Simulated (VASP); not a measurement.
# Band structure of 1T-SnSe₂ bilayer

1T-SnSe₂ bilayer, a = 3.821 Å in the plane. The bands below were calculated in VASP with the PBE functional (a plane-wave cutoff of 350 eV and 9 × 9 × 1 k-points). Dots are the computed points. Zero is the top of the valence band.

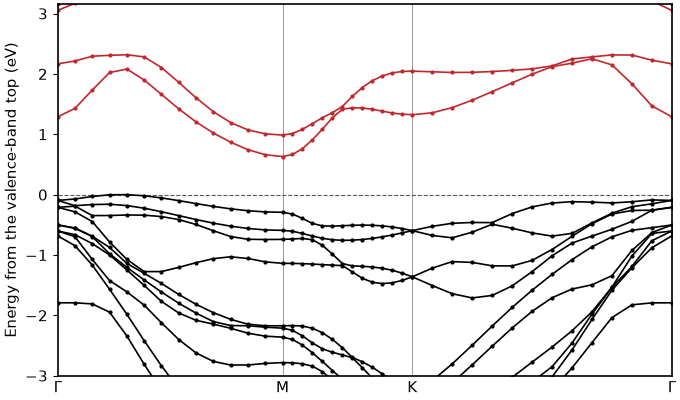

## Read from the plot

1. Where on the path does the valence band peak?
2. Where does the lowest empty state lie?
3. Is the gap on this path direct, and how large is it?

## Answers

1. Between Γ and M (about 31 % of the way from Γ).
2. At M.
3. Indirect, 0.63 eV; the smallest vertical gap is 0.92 eV.

Spin–orbit coupling is left out.

The run (VASP, SCF and bands, PBE+D3(BJ), SnSe2, 6 atoms, k-mesh 9×9×1, cutoff 350 eV) took 21 s on 4 MPI ranks of Intel Xeon 6975P-C (Granite Rapids), shared host.
